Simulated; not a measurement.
## Geometry relaxation of C2H3In (charge −1)

- system: C2H3In, charge −1, multiplicity 2
- method: r2SCAN/def2-SVP, UKS, core potentials def2-SVP

The geometry comes from this level: PBE0-D4/def2-TZVP. Figures and captions count atoms from 1; the log counts them from 0 in places.

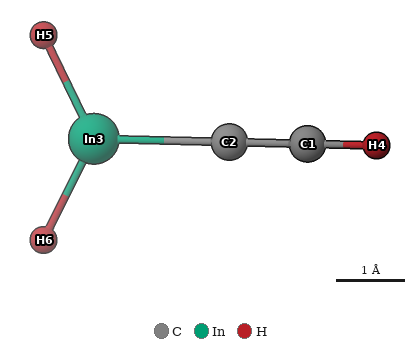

Figure 1. The starting structure (ball-and-stick view, seen at a tilt; atoms are numbered from 1 in the order of the input). Sticks mark near contacts. Bond lengths as drawn: C–C 1.21 Å, C–H 1.07 Å, C–In 2.10 Å and H–In 1.71 Å.

**Summary**

```csv
quantity,value
outcome,converged
total energy,−268.024681 hartree
basis functions,69
largest force,0.006 eV/Å
⟨S²⟩,0.753
SCF solution under orbital rotations,stable
hardware,"1 thread of Arm Neoverse V2, 112 GiB of memory available, shared host"
wall time,1.8 min
peak memory,0.17 GiB
```

**The input**
```yaml
crystal:
  periodic: [false, false, false]
  atoms:
    - {symbol: C, position_ang: [-0.186600, -1.928000, 0.015100]}
    - {symbol: C, position_ang: [-0.070400, -0.723400, 0.005900]}
    - {symbol: In, position_ang: [0.131900, 1.363900, -0.010600]}
    - {symbol: H, position_ang: [-0.289000, -2.989600, 0.023300]}
    - {symbol: H, position_ang: [0.673500, 2.081500, -1.468800]}
    - {symbol: H, position_ang: [-0.259400, 2.195500, 1.435000]}
basis:
  gaussian:
    orbitals: def2-SVP
relax: {}
hamiltonian:
  xc: {name: r2SCAN}
total_charge: -1
magnetization:
  spin_polarized: true
  initial_magnetization: 1
```

Command:
```bash
dft run input.yaml --threads 1 --pin off --max-ram 3480MiB --events-out events.jsonl --progress --plain --runs-dir runs
```

**What the program printed**
```
The last accepted step is kept in runs//last_step.txt (removed where the run ends without a failure and the disk answers)
Functional definition: r2SCAN
  name "r2SCAN"
  parameter k0 = 0.174
  parameter k1 = 0.065
  parameter a1 = 4.9479
  exchange = r2scan_x(k0 = k0, k1 = k1, a1 = a1)
  correlation = r2scan_c
806 factors; their error is unknown
mean field evaluation 1: about -7291.1343 eV, gradient 1.8e1 eV
mean field evaluation 2: about -7290.6321 eV, gradient 2.1e1 eV
mean field evaluation 4: about -7293.0212 eV, gradient 6.7e-1 eV
mean field evaluation 8: about -7293.0125 eV, gradient 1.1e-1 eV
mean field evaluation 16: about -7293.0126 eV, gradient 6.6e-5 eV
mean field -7293.01263287 eV, -268.0132708763 hartree, gradient 6.4e-5 eV, S^2 0.759282; 0 other end points of the search recorded, 0 dependent functions left out
the calculation of the forces begins
reference -7293.01265172 eV, -268.0132715690 hartree; 19, 18 occupied and 50, 51 virtual orbitals, 806 factors
relax step   1: F+E_penalty+E_count = -7293.01263287 eV  Δ(F+E_penalty+E_count) = +0.000e0 eV  max|allowed force component| = 2.097e0 eV/Å  Δτ_max = 0.0000 Å  (32 SCF iters, accepted)
these checks for a lower state are left out or cut short: starts, cluster_reference, orbital_swaps, neighbouring_geometries, increment
806 factors; their error is unknown
mean field -7293.06299818 eV, -268.0151217674 hartree, gradient 1.5e-5 eV, S^2 0.759999; 0 other end points of the search recorded, 0 dependent functions left out
[... from here on the field's lines of each further geometry are left out, up to the last ...]
relax step   2: F+E_penalty+E_count = -7293.06299818 eV  Δ(F+E_penalty+E_count) = -5.037e-2 eV  max|allowed force component| = 1.185e-1 eV/Å  Δτ_max = 0.0527 Å  (38 SCF iters, accepted)
relax step   3: F+E_penalty+E_count = -7293.06427059 eV  Δ(F+E_penalty+E_count) = -1.272e-3 eV  max|allowed force component| = 4.244e-2 eV/Å  Δτ_max = 0.0146 Å  (40 SCF iters, accepted)
relax step   4: F+E_penalty+E_count = -7293.06431294 eV  Δ(F+E_penalty+E_count) = -4.236e-5 eV  max|allowed force component| = 3.851e-3 eV/Å  Δτ_max = 0.0019 Å  (33 SCF iters, accepted)
relax step   5: F+E_penalty+E_count = -7293.06431602 eV  Δ(F+E_penalty+E_count) = -3.082e-6 eV  max|allowed force component| = 2.298e-3 eV/Å  Δτ_max = 0.0009 Å  (27 SCF iters, accepted)
relax step   6: F+E_penalty+E_count = -7293.06432153 eV  Δ(F+E_penalty+E_count) = -5.508e-6 eV  max|allowed force component| = 6.436e-3 eV/Å  Δτ_max = 0.0011 Å  (27 SCF iters, accepted)
relax step   7: F+E_penalty+E_count = -7293.06435447 eV  Δ(F+E_penalty+E_count) = -3.294e-5 eV  max|allowed force component| = 1.594e-2 eV/Å  Δτ_max = 0.0025 Å  (30 SCF iters, accepted)
relax step   8: F+E_penalty+E_count = -7293.06499266 eV  Δ(F+E_penalty+E_count) = -6.382e-4 eV  max|allowed force component| = 6.585e-2 eV/Å  Δτ_max = 0.0131 Å  (40 SCF iters, accepted)
relax step   9: F+E_penalty+E_count = -7293.07613912 eV  Δ(F+E_penalty+E_count) = -1.115e-2 eV  max|allowed force component| = 2.674e-1 eV/Å  Δτ_max = 0.0553 Å  (39 SCF iters, accepted)
relax step  10: F+E_penalty+E_count = -7293.19410123 eV  Δ(F+E_penalty+E_count) = -1.180e-1 eV  max|allowed force component| = 5.540e-1 eV/Å  Δτ_max = 0.2000 Å  (45 SCF iters, accepted)
relax step  11: F+E_penalty+E_count = -7293.29862190 eV  Δ(F+E_penalty+E_count) = -1.045e-1 eV  max|allowed force component| = 3.027e-1 eV/Å  Δτ_max = 0.1950 Å  (45 SCF iters, accepted)
relax step  12: F+E_penalty+E_count = -7293.31871860 eV  Δ(F+E_penalty+E_count) = -2.010e-2 eV  max|allowed force component| = 2.162e-1 eV/Å  Δτ_max = 0.1123 Å  (39 SCF iters, accepted)
relax step  13: F+E_penalty+E_count = -7293.32261214 eV  Δ(F+E_penalty+E_count) = -3.894e-3 eV  max|allowed force component| = 6.969e-2 eV/Å  Δτ_max = 0.0275 Å  (38 SCF iters, accepted)
relax step  14: F+E_penalty+E_count = -7293.32293579 eV  Δ(F+E_penalty+E_count) = -3.236e-4 eV  max|allowed force component| = 2.469e-2 eV/Å  Δτ_max = 0.0067 Å  (41 SCF iters, accepted)
relax step  15: F+E_penalty+E_count = -7293.32299389 eV  Δ(F+E_penalty+E_count) = -5.810e-5 eV  max|allowed force component| = 2.403e-2 eV/Å  Δτ_max = 0.0031 Å  (32 SCF iters, accepted)
relax step  16: F+E_penalty+E_count = -7293.32307359 eV  Δ(F+E_penalty+E_count) = -7.971e-5 eV  max|allowed force component| = 1.319e-2 eV/Å  Δτ_max = 0.0032 Å  (30 SCF iters, accepted)
the calculation of the forces begins
reference -7293.32312127 eV, -268.0246811147 hartree; 19, 18 occupied and 50, 51 virtual orbitals, 806 factors
relax step  17: F+E_penalty+E_count = -7293.32310305 eV  Δ(F+E_penalty+E_count) = -2.946e-5 eV  max|allowed force component| = 5.946e-3 eV/Å  Δτ_max = 0.0035 Å  (31 SCF iters, accepted)
806 factors; their error is unknown
mean field evaluation 128: about -7293.3356 eV, gradient 1.3e-1 eV
```

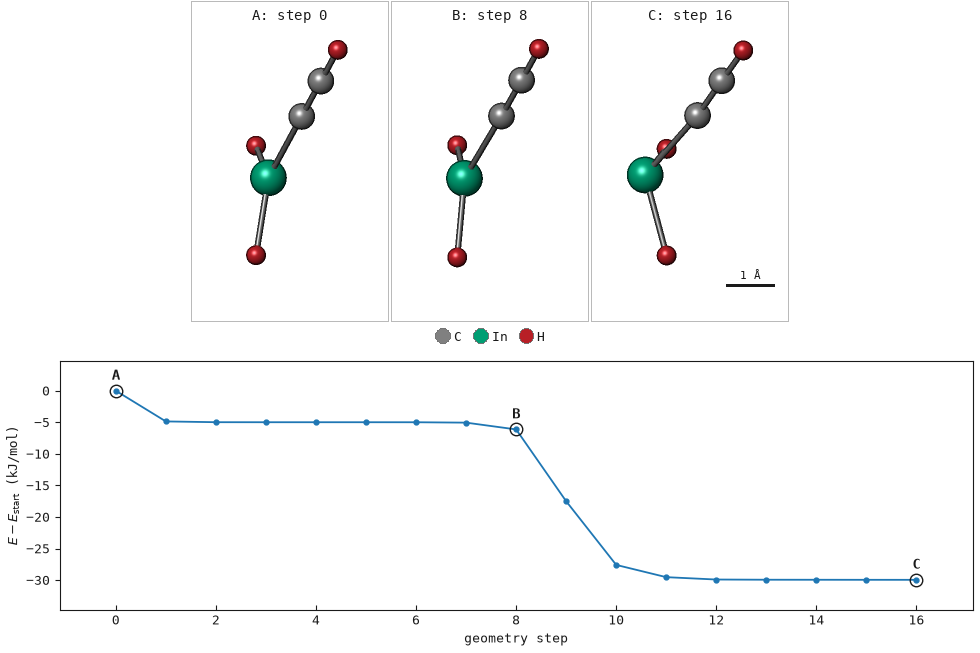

Figure 2. Frames of the relaxation (ball-and-stick view, seen at an oblique angle) above the curves, on which the letters mark them (the first geometry is step 0 here and step 1 in the log).

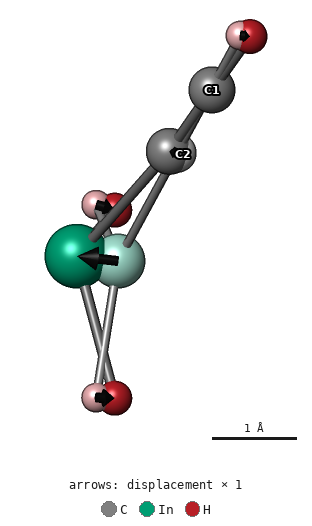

Figure 3. Start (faint) and end (solid) with the displacements as black arrows, at true length (ball-and-stick view, seen at an oblique angle). The two geometries are laid on each other by the best rigid fit. The atom that moves furthest after the best rigid fit is In3 (0.50 Å). By element the largest moves are In 0.50 Å, H 0.23 Å, C 0.09 Å. Distances before and after: C2–In3 2.097 → 2.212 Å, In3–H5 1.713 → 1.785 Å, C1–C2 1.210 → 1.233 Å, C1–H4 1.067 → 1.076 Å. Among the angles that change: H5–In3–H6 126.0° → 112.9°, C2–In3–H5 117.0° → 107.4°, C1–C2–In3 180.0° → 174.4°. After 16 geometry steps the energy has fallen by 30.0 kJ/mol. Largest force component: 2.1 eV/Å at the start, 0.0059 eV/Å at the end. (Atoms are counted from 1 in the order of the input.)

```
mean field -7293.32310305 eV, -268.0246804452 hartree, gradient 1.4e-5 eV, S^2 0.753030; 1 other end points of the search recorded, 0 dependent functions left out
the calculation of the forces begins
reference -7293.32312127 eV, -268.0246811147 hartree; 19, 18 occupied and 50, 51 virtual orbitals, 806 factors
Total energy: -7293.32312127 eV, -268.0246811147 hartree
Atom 0 at    -0.198897    -1.943352     0.011882 Å, force    -0.000888    -0.005946     0.000022 eV/Å
Atom 1 at     0.017918    -0.729391     0.034097 Å, force     0.000946     0.004044     0.000126 eV/Å
Atom 2 at     0.605432     1.400691     0.139592 Å, force     0.000581     0.000715     0.000180 eV/Å
Atom 3 at    -0.398173    -3.000172    -0.010788 Å, force    -0.000117     0.001491    -0.000155 eV/Å
Atom 4 at     0.440913     2.080968    -1.502992 Å, force    -0.000230    -0.000169    -0.000207 eV/Å
Atom 5 at    -0.467194     2.191157     1.328109 Å, force    -0.000292    -0.000135     0.000034 eV/Å
Dipole moment:     0.107106    -0.027010     0.035416 e Å
```

**Trajectory as extended XYZ (Å, eV, eV/Å), 17 frames, from step=1 to step=17**
```
6
Properties=species:S:1:pos:R:3:forces:R:3 step=1 energy=-7293.01263
C    -0.1866   -1.9280    0.0151   -0.2027  -2.0971   0.0163
C    -0.0704   -0.7234    0.0059    0.1668   1.7255  -0.0131
In    0.1319    1.3639   -0.0106    0.0430   0.4428  -0.0040
H    -0.2890   -2.9896    0.0233   -0.0306  -0.3165   0.0024
H     0.6735    2.0815   -1.4688    0.0777   0.1146  -0.2061
H    -0.2594    2.1955    1.4350   -0.0542   0.1306   0.2046
6
Properties=species:S:1:pos:R:3:forces:R:3 step=2 energy=-7293.06300
C    -0.1911   -1.9744    0.0155    0.0075   0.0796  -0.0004
C    -0.0724   -0.7462    0.0061    0.0005   0.0016  -0.0003
In    0.1346    1.3905   -0.0109    0.0116   0.1185  -0.0009
H    -0.2942   -3.0421    0.0238   -0.0083  -0.0856   0.0006
H     0.6844    2.1284   -1.4889   -0.0260  -0.0546   0.0638
H    -0.2612    2.2436    1.4543    0.0147  -0.0596  -0.0629
6
Properties=species:S:1:pos:R:3:forces:R:3 step=3 energy=-7293.06427
C    -0.1904   -1.9673    0.0155    0.0031   0.0329   0.0000
C    -0.0716   -0.7387    0.0060   -0.0041  -0.0424   0.0001
In    0.1355    1.3990   -0.0110    0.0035   0.0318   0.0000
H    -0.2938   -3.0368    0.0238   -0.0013  -0.0132   0.0001
H     0.6839    2.1142   -1.4917   -0.0043  -0.0040   0.0115
H    -0.2636    2.2295    1.4573    0.0031  -0.0050  -0.0116
6
Properties=species:S:1:pos:R:3:forces:R:3 step=4 energy=-7293.06431
C    -0.1905   -1.9681    0.0155    0.0001   0.0017   0.0002
C    -0.0716   -0.7397    0.0059   -0.0005  -0.0026  -0.0003
In    0.1358    1.4001   -0.0109    0.0010  -0.0012   0.0004
H    -0.2940   -3.0379    0.0239    0.0001   0.0011   0.0000
H     0.6834    2.1152   -1.4902    0.0008   0.0004  -0.0039
H    -0.2631    2.2303    1.4557   -0.0016   0.0006   0.0036
6
Properties=species:S:1:pos:R:3:forces:R:3 step=5 energy=-7293.06432
C    -0.1905   -1.9678    0.0155    0.0000  -0.0003   0.0002
C    -0.0715   -0.7395    0.0059   -0.0008  -0.0004  -0.0004
In    0.1361    1.4004   -0.0109    0.0023  -0.0003   0.0008
H    -0.2940   -3.0377    0.0239    0.0001   0.0007   0.0000
H     0.6834    2.1147   -1.4909   -0.0007   0.0002  -0.0004
H    -0.2635    2.2298    1.4564   -0.0009   0.0002  -0.0001
6
Properties=species:S:1:pos:R:3:forces:R:3 step=6 energy=-7293.06432
C    -0.1905   -1.9677    0.0155   -0.0001  -0.0018   0.0002
C    -0.0714   -0.7394    0.0059   -0.0020   0.0021  -0.0008
In    0.1371    1.4004   -0.0106    0.0064  -0.0005   0.0021
H    -0.2942   -3.0375    0.0239    0.0002   0.0000   0.0000
H     0.6831    2.1145   -1.4914   -0.0029   0.0001   0.0011
H    -0.2641    2.2296    1.4566   -0.0017   0.0000  -0.0026
6
Properties=species:S:1:pos:R:3:forces:R:3 step=7 energy=-7293.06435
C    -0.1906   -1.9675    0.0154   -0.0003  -0.0042   0.0001
C    -0.0711   -0.7393    0.0059   -0.0049   0.0054  -0.0018
In    0.1394    1.4005   -0.0098    0.0159  -0.0012   0.0052
H    -0.2946   -3.0373    0.0238    0.0005  -0.0003   0.0001
H     0.6822    2.1143   -1.4922   -0.0071   0.0003   0.0028
H    -0.2653    2.2292    1.4568   -0.0042   0.0000  -0.0064
6
Properties=species:S:1:pos:R:3:forces:R:3 step=8 energy=-7293.06499
C    -0.1912   -1.9660    0.0152   -0.0012  -0.0179   0.0001
C    -0.0697   -0.7381    0.0061   -0.0201   0.0205  -0.0068
In    0.1519    1.4013   -0.0059    0.0658  -0.0092   0.0214
H    -0.2965   -3.0356    0.0234    0.0020  -0.0009   0.0006
H     0.6775    2.1117   -1.4970   -0.0285   0.0043   0.0085
H    -0.2720    2.2265    1.4581   -0.0181   0.0030  -0.0238
6
Properties=species:S:1:pos:R:3:forces:R:3 step=9 energy=-7293.07614
C    -0.1934   -1.9598    0.0144   -0.0050  -0.0704   0.0002
C    -0.0635   -0.7333    0.0069   -0.0799   0.0719  -0.0266
In    0.2046    1.4044    0.0106    0.2674  -0.0243   0.0868
H    -0.3048   -3.0288    0.0214    0.0077  -0.0032   0.0024
H     0.6572    2.1016   -1.5162   -0.1180   0.0159   0.0397
H    -0.3001    2.2158    1.4628   -0.0723   0.0103  -0.1025
6
Properties=species:S:1:pos:R:3:forces:R:3 step=10 energy=-7293.19410
C    -0.2011   -1.9378    0.0116   -0.0154  -0.2024  -0.0001
C    -0.0392   -0.7169    0.0108   -0.1515   0.1318  -0.0484
In    0.3951    1.4147    0.0703    0.5540   0.0717   0.1778
H    -0.3357   -3.0046    0.0137    0.0070  -0.0008   0.0019
H     0.5797    2.0665   -1.5751   -0.2904   0.0111   0.2233
H    -0.3988    2.1781    1.4686   -0.1037  -0.0114  -0.3545
6
Properties=species:S:1:pos:R:3:forces:R:3 step=11 energy=-7293.29862
C    -0.2080   -1.9169    0.0092   -0.0266  -0.3027   0.0000
C    -0.0177   -0.7005    0.0161    0.0505   0.1183   0.0150
In    0.5811    1.4182    0.1288   -0.0277   0.0875  -0.0057
H    -0.3634   -2.9830    0.0055   -0.0201   0.0700  -0.0093
H     0.4828    2.0385   -1.5691   -0.0776   0.0228   0.2734
H    -0.4748    2.1436    1.4094    0.1014   0.0040  -0.2734
6
Properties=species:S:1:pos:R:3:forces:R:3 step=12 energy=-7293.31872
C    -0.2086   -1.9541    0.0094    0.0322   0.0086   0.0081
C     0.0030   -0.7387    0.0284   -0.0438  -0.0646  -0.0089
In    0.6052    1.3797    0.1401   -0.0632   0.2162  -0.0255
H    -0.3848   -3.0158   -0.0051   -0.0146   0.0299  -0.0055
H     0.4463    2.1098   -1.5002    0.0142  -0.0902   0.1086
H    -0.4611    2.2190    1.3272    0.0752  -0.0999  -0.0768
6
Properties=species:S:1:pos:R:3:forces:R:3 step=13 energy=-7293.32261
C    -0.2069   -1.9428    0.0096    0.0174  -0.0606   0.0065
C     0.0083   -0.7282    0.0305    0.0091   0.0056   0.0036
In    0.6098    1.4007    0.1408   -0.0191  -0.0353  -0.0037
H    -0.3880   -3.0047   -0.0070   -0.0091   0.0697  -0.0051
H     0.4412    2.0830   -1.4983    0.0079   0.0095  -0.0236
H    -0.4644    2.1919    1.3243   -0.0063   0.0112   0.0223
6
Properties=species:S:1:pos:R:3:forces:R:3 step=14 energy=-7293.32294
C    -0.2055   -1.9432    0.0101    0.0247  -0.0103   0.0070
C     0.0114   -0.7291    0.0316   -0.0097  -0.0050  -0.0022
In    0.6035    1.3994    0.1388    0.0063  -0.0023   0.0023
H    -0.3896   -3.0032   -0.0077   -0.0140   0.0155  -0.0046
H     0.4443    2.0834   -1.5020   -0.0027   0.0008  -0.0045
H    -0.4640    2.1927    1.3290   -0.0046   0.0013   0.0020
6
Properties=species:S:1:pos:R:3:forces:R:3 step=15 energy=-7293.32299
C    -0.2044   -1.9429    0.0103    0.0240  -0.0006   0.0066
C     0.0143   -0.7293    0.0326   -0.0093   0.0008  -0.0022
In    0.6046    1.3998    0.1393    0.0015   0.0024   0.0002
H    -0.3921   -3.0018   -0.0086   -0.0145  -0.0013  -0.0042
H     0.4430    2.0822   -1.5027   -0.0012  -0.0007   0.0009
H    -0.4655    2.1919    1.3290   -0.0005  -0.0006  -0.0013
6
Properties=species:S:1:pos:R:3:forces:R:3 step=16 energy=-7293.32307
C    -0.2016   -1.9431    0.0111    0.0132   0.0090   0.0034
C     0.0158   -0.7291    0.0333   -0.0061  -0.0131  -0.0012
In    0.6052    1.4000    0.1395    0.0006   0.0038   0.0000
H    -0.3950   -3.0011   -0.0097   -0.0071   0.0010  -0.0022
H     0.4419    2.0816   -1.5027   -0.0003  -0.0004   0.0000
H    -0.4663    2.1915    1.3284   -0.0002  -0.0003  -0.0002
6
Properties=species:S:1:pos:R:3:forces:R:3 step=17 energy=-7293.32310
C    -0.1989   -1.9434    0.0119   -0.0009  -0.0059   0.0000
C     0.0179   -0.7294    0.0341    0.0009   0.0040   0.0001
In    0.6054    1.4007    0.1396    0.0006   0.0007   0.0002
H    -0.3982   -3.0002   -0.0108   -0.0001   0.0015  -0.0002
H     0.4409    2.0810   -1.5030   -0.0002  -0.0002  -0.0002
H    -0.4672    2.1912    1.3281   -0.0003  -0.0001   0.0000
```

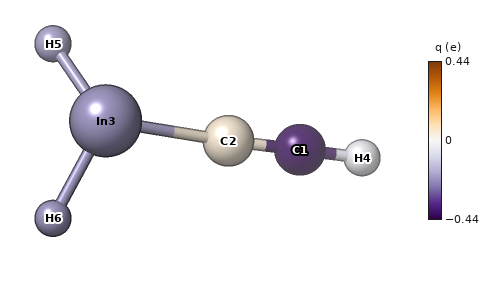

Figure 4. Mulliken charges, as the colour of each atom (ball-and-stick view, seen at a tilt; atoms are numbered from 1 in the order of the input). By element: C −0.42 to +0.05, In −0.20 and H −0.20 to −0.03 e.
